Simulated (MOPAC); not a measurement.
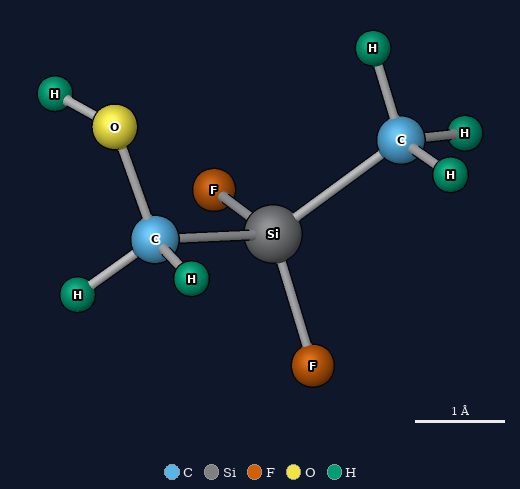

*The structure as given in the input (ball-and-stick view, seen at a tilt).*

Bond lengths as drawn: C–H 1.11 to 1.12 Å, C–O 1.42 Å, C–Si 1.84 to 1.90 Å, F–Si 1.57 Å and H–O 0.98 Å.

## Single-point calculation of C₂H₆F₂OSi (charge +1)

- system: C₂H₆F₂OSi, charge +1, multiplicity 2
- method: PM7, unrestricted, dispersion built in (MOPAC 23.2.5)

The geometry was optimised with PM7.

**What the program printed**
```
MOPAC v23.2.5
PM7 CALCULATION RESULTS

 *  PM7        - The PM7 Hamiltonian to be used
 *
 *
 *
 *                 CHARGE ON SYSTEM = +1
 *
 *
 *
 *  1SCF       - DO 1 SCF AND THEN STOP
 *  THREADS=1  - MULTI-THREADING NOT USED
 *  AUX        - OUTPUT AUXILIARY INFORMATION
 *  DISP       - PRINT DISPERSION AND HYDROGEN BOND ENERGIES
PM7 CHARGE=1 1SCF DISP AUX(PRECISION=6) T=10M THREADS=1
 C2H6F2OSi energy

   ATOM   CHEMICAL          X               Y               Z
  NUMBER   SYMBOL      (ANGSTROMS)     (ANGSTROMS)     (ANGSTROMS)

     1       C         -1.53299900  *  -0.40853300  *   0.67132200  *
     2      Si          0.16741200  *  -0.79742300  *   0.08216100  *
     3       F          1.09317500  *  -1.20062700  *   1.28392100  *
     4       F          0.15459900  *  -2.02179100  *  -0.90009600  *
     5       C          0.98257500  *   0.63621500  *  -0.85481500  *
     6       O          0.98583100  *   1.86711800  *  -0.15667500  *
     7       H         -1.95083100  *  -1.23773800  *   1.28105300  *
     8       H         -2.24104800  *  -0.23025800  *  -0.16376300  *
     9       H         -1.55145800  *   0.50460700  *   1.30421900  *
    10       H          0.39995200  *   0.89022000  *  -1.77843300  *
    11       H          2.02248500  *   0.37387000  *  -1.16478200  *
    12       H          1.71945300  *   1.90926700  *   0.49701600  *

          CARTESIAN COORDINATES

    NO.       ATOM           X           Y           Z

     1         C         -1.5330     -0.4085      0.6713
     2        Si          0.1674     -0.7974      0.0822
     3         F          1.0932     -1.2006      1.2839
     4         F          0.1546     -2.0218     -0.9001
     5         C          0.9826      0.6362     -0.8548
     6         O          0.9858      1.8671     -0.1567
     7         H         -1.9508     -1.2377      1.2811
     8         H         -2.2410     -0.2303     -0.1638
     9         H         -1.5515      0.5046      1.3042
    10         H          0.4000      0.8902     -1.7784
    11         H          2.0225      0.3739     -1.1648
    12         H          1.7195      1.9093      0.4970

           Empirical Formula: C2 H6 O Si F2  =    12 atoms

      MOLECULAR POINT GROUP   :   C1

          UHF CALCULATION, NO. OF ALPHA ELECTRONS =   19
                           NO. OF BETA  ELECTRONS =   18

 -------------------------------------------------------------------------------
 PM7 CHARGE=1 1SCF DISP AUX(PRECISION=6) T=10M THREADS=1
 C2H6F2OSi energy

     1SCF WAS SPECIFIED, SO BFGS WAS NOT USED
     SCF FIELD WAS ACHIEVED

                              PM7 CALCULATION

          FINAL HEAT OF FORMATION =        -18.57825 KCAL/MOL =     -77.73140 KJ/MOL

          TOTAL ENERGY            =     -38031.14460 KCAL/MOL = ELECTRONIC ENERGY + CORE-CORE REPULSION
          ENERGY OF ATOMS         =      38013.28040 KCAL/MOL
                              SUM =        -17.86420 KCAL/MOL
          DISPERSION ENERGY       =         -0.71405 KCAL/MOL
                              SUM =        -18.57825 KCAL/MOL = FINAL HEAT OF FORMATION

          TOTAL ENERGY            =      -1649.18652 EV
          ELECTRONIC ENERGY       =      -4911.04387 EV
          CORE-CORE REPULSION     =       3261.85735 EV
          COSMO AREA              =        130.58 SQUARE ANGSTROMS
          COSMO VOLUME            =        121.87 CUBIC ANGSTROMS

          IONIZATION POTENTIAL    =         17.188434 EV
          ALPHA SOMO LUMO (EV)    =        -17.188 -5.742
          BETA  SOMO LUMO (EV)    =        -17.306 -9.587
          NO. OF ALPHA ELECTRONS  =         19
          NO. OF BETA  ELECTRONS  =         18
          MOLECULAR WEIGHT        =        112.1511         POINT GROUP:  C1

          MOLECULAR DIMENSIONS (Angstroms)

            Atom       Atom       Distance
            H    11    H     7     4.93626
            H    12    F     4     4.05322
            H    10    F     3     3.39589

          SCF CALCULATIONS        =          1

          WALL-CLOCK TIME         =      0.016 SECONDS
          COMPUTATION TIME        =      0.022 SECONDS

   ATOM   CHEMICAL          X               Y               Z
  NUMBER   SYMBOL      (ANGSTROMS)     (ANGSTROMS)     (ANGSTROMS)

     1       C         -1.53299900  *  -0.40853300  *   0.67132200  *
     2      Si          0.16741200  *  -0.79742300  *   0.08216100  *
     3       F          1.09317500  *  -1.20062700  *   1.28392100  *
     4       F          0.15459900  *  -2.02179100  *  -0.90009600  *
     5       C          0.98257500  *   0.63621500  *  -0.85481500  *
     6       O          0.98583100  *   1.86711800  *  -0.15667500  *
     7       H         -1.95083100  *  -1.23773800  *   1.28105300  *
     8       H         -2.24104800  *  -0.23025800  *  -0.16376300  *
     9       H         -1.55145800  *   0.50460700  *   1.30421900  *
    10       H          0.39995200  *   0.89022000  *  -1.77843300  *
    11       H          2.02248500  *   0.37387000  *  -1.16478200  *
    12       H          1.71945300  *   1.90926700  *   0.49701600  *

                             CARTESIAN COORDINATES

   1    C       -1.532999000    -0.408533000     0.671322000
   2   Si        0.167412000    -0.797423000     0.082161000
   3    F        1.093175000    -1.200627000     1.283921000
   4    F        0.154599000    -2.021791000    -0.900096000
   5    C        0.982575000     0.636215000    -0.854815000
   6    O        0.985831000     1.867118000    -0.156675000
   7    H       -1.950831000    -1.237738000     1.281053000
   8    H       -2.241048000    -0.230258000    -0.163763000
   9    H       -1.551458000     0.504607000     1.304219000
  10    H        0.399952000     0.890220000    -1.778433000
  11    H        2.022485000     0.373870000    -1.164782000
  12    H        1.719453000     1.909267000     0.497016000

           Empirical Formula: C2 H6 O Si F2  =    12 atoms

      MOLECULAR POINT GROUP   :   C1

          ALPHA EIGENVALUES
 -45.96333 -45.73406 -40.33133 -31.93623 -29.88539 -25.43908 -23.04139 -22.73739
 -21.77460 -21.31002 -21.10611 -20.56426 -20.32190 -19.75815 -19.56733 -18.70635
 -18.28473 -17.98949 -17.18843  -5.74203  -5.20922  -4.66680  -4.23864  -2.27917
  -1.40993  -0.99102  -0.09234   0.94533   1.10580   2.17669  17.25633  17.38827
  17.71716  18.25697  18.57720

           BETA EIGENVALUES
 -45.93907 -45.71252 -37.68582 -31.40151 -29.78477 -24.95854 -22.40605 -21.78074
 -21.57004 -21.15599 -20.97715 -20.41513 -20.08138 -19.58175 -19.10560 -18.29052
 -18.25173 -17.30580  -9.58678  -5.27292  -4.88526  -4.55848  -4.13818  -2.05064
  -1.25149  -0.92519  -0.08947   0.94610   1.11157   2.17974  17.31002  17.43593
  17.78003  18.28044  18.59914

              NET ATOMIC CHARGES AND DIPOLE CONTRIBUTIONS

  ATOM NO.   TYPE          CHARGE      No. of ELECS.   s-Pop       p-Pop       d-Pop
    1          C          -0.495346        4.4953     1.03909     3.45626
    2         Si           0.630338        3.3697     0.75499     2.27843     0.33624
    3          F          -0.225652        7.2257     1.92302     5.30263
    4          F          -0.207019        7.2070     1.92356     5.28345
    5          C          -0.218665        4.2187     1.12681     3.09186
    6          O           0.088493        5.9115     1.87799     4.03352
    7          H           0.226631        0.7734     0.77337
    8          H           0.204256        0.7957     0.79574
    9          H           0.192945        0.8071     0.80706
   10          H           0.243362        0.7566     0.75664
   11          H           0.242167        0.7578     0.75783
   12          H           0.318491        0.6815     0.68151
 DIPOLE           X         Y         Z       TOTAL
 POINT-CHG.     0.353     7.375    -1.453     7.525
 HYBRID         1.149    -0.098    -0.083     1.157
 SUM            1.503     7.277    -1.536     7.587

          ATOMIC ORBITAL ELECTRON POPULATIONS

     Atom    s        px        py        pz      x^2-y^2     xz        z^2       yz        xy
    1  C   1.03909   1.07140   1.19794   1.18692
    2 Si   0.75499   0.91208   0.68175   0.68460   0.06452   0.06958   0.06409   0.07530   0.06274
    3  F   1.92302   1.76800   1.87949   1.65515
    4  F   1.92356   1.93285   1.60760   1.74300
    5  C   1.12681   1.17727   0.88784   1.02675
    6  O   1.87799   1.41391   1.28889   1.33071
    7  H   0.77337
    8  H   0.79574
    9  H   0.80706
   10  H   0.75664
   11  H   0.75783
   12  H   0.68151

                    (SZ)    =    0.500000
                    (S**2)  =    0.754866

          ATOMIC ORBITAL SPIN POPULATIONS

    Atom   Total    s     px     py     pz   x^2-y^2  xz     z^2    yz     xy
         Atomic
    1  C  0.0003  0.000 -0.002  0.001  0.001
    2 Si  0.1222  0.017  0.029  0.048  0.027 -0.000 -0.000 -0.000  0.001  0.000
    3  F  0.0090  0.000  0.002  0.005  0.002
    4  F  0.0095  0.000  0.002  0.005  0.002
    5  C  0.1286 -0.006  0.038  0.022  0.074
    6  O  0.6986  0.018  0.221  0.129  0.330
    7  H  0.0037  0.004
    8  H  0.0003  0.000
    9  H  0.0002  0.000
   10  H  0.0169  0.017
   11  H  0.0420  0.042
   12  H -0.0313 -0.031

 *                    *
 * JOB ENDED NORMALLY *
 *                    *

 TOTAL JOB TIME:             0.03 SECONDS

 == MOPAC DONE ==
```

The run was set up as follows.

**Input file (mol.mop)**
```
PM7 CHARGE=1 1SCF DISP AUX(PRECISION=6) T=10M THREADS=1
C2H6F2OSi energy

C -1.532999 1 -0.408533 1 0.671322 1
Si 0.167412 1 -0.797423 1 0.082161 1
F 1.093175 1 -1.200627 1 1.283921 1
F 0.154599 1 -2.021791 1 -0.900096 1
C 0.982575 1 0.636215 1 -0.854815 1
O 0.985831 1 1.867118 1 -0.156675 1
H -1.950831 1 -1.237738 1 1.281053 1
H -2.241048 1 -0.230258 1 -0.163763 1
H -1.551458 1 0.504607 1 1.304219 1
H 0.399952 1 0.890220 1 -1.778433 1
H 2.022485 1 0.373870 1 -1.164782 1
H 1.719453 1 1.909267 1 0.497016 1
```

Launch command:
```bash
mopac mol.mop
```

**Results in brief**

- outcome: converged
- total energy: −60.606487 hartree
- dispersion energy: −0.001138 hartree
- heat of formation: −18.58 kcal/mol
- basis functions: 35
- ⟨S²⟩: 0.755
- hardware: 1 thread of Arm Neoverse N1, 24 GiB of memory available, shared host
- peak memory: 0.073 GiB

MOPAC's energies along a path are heats of formation.
